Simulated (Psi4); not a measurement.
## Geometry relaxation of AlO (part 1 of 4)

System: AlO (oxoaluminum), multiplicity 2, SMILES [O]=[Al].
Method: BP86/6-311G**, UKS (Psi4 1.11).

The geometry comes from this level: PBE0-D4/def2-TZVP.

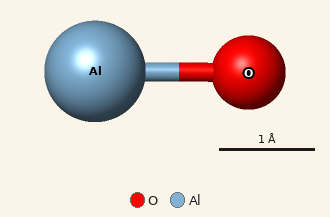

Figure 1. The structure as given in the input (ball-and-stick view, seen on its broad side). Sticks mark near contacts. Bond lengths as drawn: Al–O 1.62 Å.

Input file (run.py):
```python
import psi4

psi4.set_memory('1600 MB')
psi4.set_num_threads(1)
psi4.set_output_file('run.log', False)

m = psi4.geometry("""
0 2
O      0.00000000     0.00000000    -0.04709198
Al     0.00000000     0.00000000     3.01405648
units au
symmetry c1
""")

psi4.set_options(dict(basis='6-311G**', reference='uks', geom_maxiter=60))

E, wfn = psi4.optimize('bp86', return_wfn=True)
print('E =', round(E, 9))
print(m.to_string(dtype='xyz', units='Angstrom'))
```

Hardware: 1 thread of Intel Xeon @ 2.50GHz (Skylake/Cascade Lake), 12 GiB of memory available, shared host.

Command:
```bash
python run.py
```

What the program printed:
```
-----------------------------------------

    			 OPTKING 3.0: for geometry optimizations

    			        with contributions from

    			-----------------------------------------

		 -- Optimization Parameters --
	GEOM_MAXITER                   =              60
	ALG_GEOM_MAXITER               =              50
	PRINT                          =               1
	OPT_TYPE                       =             MIN
	STEP_TYPE                      =             RFO
	PROGRAM                        =            PSI4
	STEEPEST_DESCENT_TYPE          =         OVERLAP
	CONJUGATE_GRADIENT_TYPE        =        FLETCHER
	OPT_COORDINATES                =        INTERNAL
	RFO_FOLLOW_ROOT                =           False
	RFO_ROOT                       =               0
	ACCEPT_SYMMETRY_BREAKING       =           False
	DYNAMIC_LVL                    =               0
	DYNAMIC_LVL_MAX                =               0
	IRC_STEP_SIZE                  =             0.2
	IRC_DIRECTION                  =         FORWARD
	IRC_POINTS                     =              20
	IRC_MODE                       =          NORMAL
	IRC_CONVERGENCE                =            -0.7
	INTRAFRAG_STEP_LIMIT           =             0.5
	INTRAFRAG_STEP_LIMIT_MIN       =           0.001
	INTRAFRAG_STEP_LIMIT_MAX       =             1.0
	INTERFRAG_STEP_LIMIT           =             0.5
	INTERFRAG_STEP_LIMIT_MIN       =           0.001
	INTERFRAG_STEP_LIMIT_MAX       =             1.0
	ENSURE_BT_CONVERGENCE          =           False
	SIMPLE_STEP_SCALING            =           False
	CONSECUTIVE_BACKSTEPS          =               0
	RFO_NORMALIZATION_MAX          =             100
	RSRFO_ALPHA_MAX                =     100000000.0
	PRINT_TRAJECTORY_XYZ_FILE      =           False
	WRITE_TRAJECTORY               =           False
	FROZEN_DISTANCE                =
	FROZEN_BEND                    =
gradient() will perform analytic gradient computation.

   => Loading Basis Set <=

    Name: 6-311G**
    Role: ORBITAL
    Keyword: BASIS

         ---------------------------------------------------------
                                   SCF
                              UKS Reference
                        1 Threads,   1525 MiB Core
         ---------------------------------------------------------

  ==> Geometry <==

    Molecular point group: c1
    Full point group: C_inf_v

    Geometry (in Bohr), charge = 0, multiplicity = 2:

       Center              X                  Y                   Z               Mass
    ------------   -----------------  -----------------  -----------------  -----------------
         O            0.000000000000     0.000000000000    -1.921854621927    15.994914619570
         AL           0.000000000000     0.000000000000     1.139293838073    26.981538530000

  Running in c1 symmetry.

  Rotational constants: A = ************  B =      0.63975  C =      0.63975 [cm^-1]
  Rotational constants: A = ************  B =  19179.09377  C =  19179.09377 [MHz]
  Nuclear repulsion =   33.974177129586195

  Charge       = 0
  Multiplicity = 2
  Electrons    = 21
  Nalpha       = 11
  Nbeta        = 10

  ==> Algorithm <==

  SCF Algorithm Type is DF.
  DIIS enabled.
  MOM disabled.
  Fractional occupation disabled.
  Guess Type is SAD.
  Energy threshold   = 1.00e-08
  Density threshold  = 1.00e-08
  Integral threshold = 1.00e-12

  ==> Primary Basis <==

  Basis Set: 6-311G**
    Blend: 6-311G**
    Number of shells: 20
    Number of basis functions: 44
    Number of Cartesian functions: 46
    Spherical Harmonics?: true
    Max angular momentum: 2

  ==> DFT Potential <==

   => LibXC <=

    Version 7.1.2

   => Composite Functional: BP86 <=

    BP86 GGA Exchange-Correlation Functional

    Deriv               =              1
    GGA                 =           TRUE
    Meta                =          FALSE

    Exchange Hybrid     =          FALSE
    MP2 Hybrid          =          FALSE

   => Exchange Functionals <=

    1.0000     XC_GGA_X_B88

   => Correlation Functionals <=

    1.0000     XC_GGA_C_P86

   => LibXC Density Thresholds  <==

    XC_GGA_C_P86:  1.00E-15
    XC_GGA_X_B88:  1.00E-15

   => Molecular Quadrature <=

    Radial Scheme          =       TREUTLER
    Pruning Scheme         =           NONE
    Nuclear Scheme         =       TREUTLER

    Blocking Scheme        =         OCTREE
    BS radius alpha        =              1
    Pruning alpha          =              1
    Radial Points          =             75
    Spherical Points       =            302
    Total Points           =          43810
    Total Blocks           =            407
    Max Points             =            255
    Max Functions          =             44
    Weights Tolerance      =       1.00E-15

   => Loading Basis Set <=

    Name: (6-311G** AUX)
    Role: JKFIT
    Keyword: DF_BASIS_SCF
 [-0.00000000  0.00000000 -0.01966133]]
	   0.475562

	         Geometry (au)                                       Gradient (au)
   0.0000000000   0.0000000000  -1.9218546219		  -0.0000000000  -0.0000000000   0.0197009468
   0.0000000000   0.0000000000   1.1392938381		  -0.0000000000   0.0000000000  -0.0196613295

	        --- Internal Coordinate Step in ANG or DEG, aJ/ANG or AJ/DEG ---
	-------------------------------------------------------------------------------
	           Coordinate      Previous         Force          Change          New
	           ----------      --------        ------          ------        ------
	               R(1,2)       1.61989        0.16215        0.02186       1.64175
	-------------------------------------------------------------------------------

	                            ===> Fragment 1 <==

	 Z (Atomic Numbers)          Masses                          Geom
	       8.000000            15.994915          0.00000000  0.00000000 -1.94251179
	      13.000000            26.981539          0.00000000  0.00000000  1.15995100

	 - Coordinate -           - BOHR/RAD -       - ANG/DEG -
	 R(1,2)           =         3.102463           1.641753

	                                 ==> Convergence Check <==

	Measures of convergence in internal coordinates in au.

	Criteria marked as inactive (o), active & met (*), and active & unmet ( ).

	----------------------------------------------------------------------------------------------~
	   Step    Total Energy     Delta E     Max Force     RMS Force      Max Disp      RMS Disp   ~
	----------------------------------------------------------------------------------------------~
	  Convergence Criteria     1.00e-06 *    3.00e-04 *             o    1.20e-03 *             o~
	----------------------------------------------------------------------------------------------~
	     1    -317.65896144   -3.18e+02      1.97e-02      1.97e-02 o    4.13e-02      4.13e-02 o  ~
	----------------------------------------------------------------------------------------------

 [ 0.00000000 -0.00000000 -0.00409799]]

 	   0.376954

	   0.376954

	         Geometry (au)                                       Gradient (au)
   0.0000000000   0.0000000000  -1.9477926451		  -0.0000000000  -0.0000000000   0.0041170959
   0.0000000000   0.0000000000   1.1546701468		   0.0000000000  -0.0000000000  -0.0040979926

	Current energy:      -317.6594467285
	Energy change for the previous step:
		Actual       :        -0.0004852924
		Projected    :        -0.0004065565

	        --- Internal Coordinate Step in ANG or DEG, aJ/ANG or AJ/DEG ---
	-------------------------------------------------------------------------------
	           Coordinate      Previous         Force          Change          New
	           ----------      --------        ------          ------        ------
	               R(1,2)       1.64175        0.03384        0.00577       1.64752
	-------------------------------------------------------------------------------

	                            ===> Fragment 1 <==

	 Z (Atomic Numbers)          Masses                          Geom
	       8.000000            15.994915          0.00000000  0.00000000 -1.95324034
	      13.000000            26.981539          0.00000000  0.00000000  1.16011784

	 - Coordinate -           - BOHR/RAD -       - ANG/DEG -
	 R(1,2)           =         3.113358           1.647518

	                                 ==> Convergence Check <==

	Measures of convergence in internal coordinates in au.

	Criteria marked as inactive (o), active & met (*), and active & unmet ( ).

	----------------------------------------------------------------------------------------------
	   Step    Total Energy     Delta E     Max Force     RMS Force      Max Disp      RMS Disp
	----------------------------------------------------------------------------------------------
	  Convergence Criteria     1.00e-06 *    3.00e-04 *             o    1.20e-03 *             o
	----------------------------------------------------------------------------------------------
	     2    -317.65944673   -4.85e-04      4.11e-03      4.11e-03 o    1.09e-02      1.09e-02 o  ~
	----------------------------------------------------------------------------------------------

 [ 0.00000000 -0.00000000 -0.00030355]]

 	   0.371000

	   0.371000

	         Geometry (au)                                       Gradient (au)
   0.0000000000   0.0000000000  -1.9546330014		  -0.0000000000  -0.0000000000   0.0003191196
   0.0000000000   0.0000000000   1.1587251755		   0.0000000000  -0.0000000000  -0.0003035484

	Current energy:      -317.6594706891
	Energy change for the previous step:
		Actual       :        -0.0000239606
		Projected    :        -0.0000223766

	        --- Internal Coordinate Step in ANG or DEG, aJ/ANG or AJ/DEG ---
	-------------------------------------------------------------------------------
	           Coordinate      Previous         Force          Change          New
	           ----------      --------        ------          ------        ------
	               R(1,2)       1.64752        0.00256        0.00044       1.64796
	-------------------------------------------------------------------------------

	                            ===> Fragment 1 <==

	 Z (Atomic Numbers)          Masses                          Geom
	       8.000000            15.994915          0.00000000  0.00000000 -1.95505259
	      13.000000            26.981539          0.00000000  0.00000000  1.15914476

	 - Coordinate -           - BOHR/RAD -       - ANG/DEG -
	 R(1,2)           =         3.114197           1.647962

	                                 ==> Convergence Check <==

	Measures of convergence in internal coordinates in au.

	Criteria marked as inactive (o), active & met (*), and active & unmet ( ).

	----------------------------------------------------------------------------------------------
	   Step    Total Energy     Delta E     Max Force     RMS Force      Max Disp      RMS Disp
	----------------------------------------------------------------------------------------------
	  Convergence Criteria     1.00e-06 *    3.00e-04 *             o    1.20e-03 *             o
	----------------------------------------------------------------------------------------------
	     3    -317.65947069   -2.40e-05      3.11e-04      3.11e-04 o    8.39e-04 *    8.39e-04 o  ~
	----------------------------------------------------------------------------------------------

:09:22:09,73 INFO     [psi4.driver.driver:647] Return gradient(): -317.65947081139944
:09:22:09,73 INFO     [psi4.driver.driver:648] [[ 0.00000000 -0.00000000  0.00003183]
 [-0.00000000 -0.00000000 -0.00001646]]
:09:22:09,77 INFO     [psi4.optking.history:270] 	Performing BFGS update.
:09:22:09,77 INFO     [psi4.optking.history:281] 	Using 3 previous steps for update.
:09:22:09,77 INFO     [psi4.optking.history:318] 	Steps to be used in Hessian update:  3 2 1

:09:22:09,77 INFO     [psi4.optking.history:419] 	Updated Hessian (in au)
 	   0.370545

:09:22:09,78 INFO     [psi4.optking.molsys:949] Projected (PHP) Hessian matrix
	   0.370545

:09:22:09,78 INFO     [psi4.optking.opt_helper:183]
	         Geometry (au)                                       Gradient (au)
   0.0000000000   0.0000000000  -1.9551598532		   0.0000000000  -0.0000000000   0.0000318276
   0.0000000000   0.0000000000   1.1590374983		  -0.0000000000  -0.0000000000  -0.0000164597

:09:22:09,78 INFO     [psi4.optking.stepAlgorithms:368] 	Current Step Report

	Current energy:      -317.6594708114
	Energy change for the previous step:
		Actual       :        -0.0000001223
		Projected    :        -0.0000001306

:09:22:09,78 INFO     [psi4.optking.stepAlgorithms:371] 	Energy ratio =    0.93630
:09:22:09,78 INFO     [psi4.optking.stepAlgorithms:929] 	Using RFO solution 1.
:09:22:09,79 INFO     [psi4.optking.displace:100] 	Determining Cartesian step for fragment 1.
:09:22:09,79 INFO     [psi4.optking.displace:415] 	Successfully converged to displaced geometry.
:09:22:09,79 INFO     [psi4.optking.displace:416] 	RMS(dx):  0.000e+00 	Max(dx):  0.000e+00 	RMS(dq):  0.000e+00
:09:22:09,79 INFO     [psi4.optking.displace:172]

	        --- Internal Coordinate Step in ANG or DEG, aJ/ANG or AJ/DEG ---
	-------------------------------------------------------------------------------
	           Coordinate      Previous         Force          Change          New
	           ----------      --------        ------          ------        ------
	               R(1,2)       1.64796        0.00020        0.00003       1.64800
	-------------------------------------------------------------------------------

:09:22:09,80 INFO     [psi4.optking.stepAlgorithms:113] 	|target step| :    0.0000651572
:09:22:09,80 INFO     [psi4.optking.stepAlgorithms:114] 	gradient     :   -0.0000241437
:09:22:09,80 INFO     [psi4.optking.stepAlgorithms:115] 	hessian      :    0.3705448682
:09:22:09,80 INFO     [psi4.optking.stepAlgorithms:113] 	|target step| :    0.0000651572
:09:22:09,80 INFO     [psi4.optking.stepAlgorithms:114] 	gradient     :   -0.0000241437
:09:22:09,80 INFO     [psi4.optking.stepAlgorithms:115] 	hessian      :    0.3705448682
:09:22:09,80 INFO     [psi4.optking.stepAlgorithms:206] 	Norm of achieved step-size    0.0000651572
:09:22:09,80 INFO     [psi4.optking.stepAlgorithms:208] 	Norm of achieved step-size (cart):    0.0000460731
:09:22:09,80 INFO     [psi4.optking.opt_helper:165] Molsys:

	                            ===> Fragment 1 <==

	 Z (Atomic Numbers)          Masses                          Geom
	       8.000000            15.994915          0.00000000  0.00000000 -1.95519243
	      13.000000            26.981539          0.00000000  0.00000000  1.15907008

	 - Coordinate -           - BOHR/RAD -       - ANG/DEG -
	 R(1,2)           =         3.114263           1.647997

:09:22:09,81 INFO     [psi4.optking.convcheck:76] Performing convergence check.
:09:22:09,81 INFO     [psi4.optking.convcheck:282]
	                                 ==> Convergence Check <==

	Measures of convergence in internal coordinates in au.

	Criteria marked as inactive (o), active & met (*), and active & unmet ( ).

	----------------------------------------------------------------------------------------------
	   Step    Total Energy     Delta E     Max Force     RMS Force      Max Disp      RMS Disp
	----------------------------------------------------------------------------------------------
	  Convergence Criteria     1.00e-06 *    3.00e-04 *             o    1.20e-03 *             o
	----------------------------------------------------------------------------------------------
	     4    -317.65947081   -1.22e-07 *    2.41e-05 *    2.41e-05 o    6.52e-05 *    6.52e-05 o  ~
	----------------------------------------------------------------------------------------------

:09:22:09,81 INFO     [psi4.optking.convcheck:206]
	                      ===> Final Convergence Report <===

	----------------------------------------------------------------------------
	|   Required Criteria    |  One or More Criteria  |   Alternate Criteria   |
	----------------------------------------------------------------------------
	| [x]     max_force      | [x]       max_DE       |                        |
	|                        | [x]      max_disp      |                        |
	----------------------------------------------------------------------------

:09:22:09,81 INFO     [psi4.optking.stepAlgorithms:296] 	Convergence check returned True
:09:22:09,81 INFO     [psi4.optking.optimize:332] 	Converged in 4 steps!
:09:22:09,81 INFO     [psi4.optking.optimize:333] 	Final energy is   -317.6594708113994
:09:22:09,81 INFO     [psi4.optking.optimize:334] 	Final structure (Angstroms):
	Fragment 1 (Ang)
```

Time and hardware: the Psi4 run behind this (2 atoms in its input) took 9.3 s on one thread of Intel Xeon Platinum 8259CL (Skylake/Cascade Lake). The machine was shared with other jobs, which can slow a run.
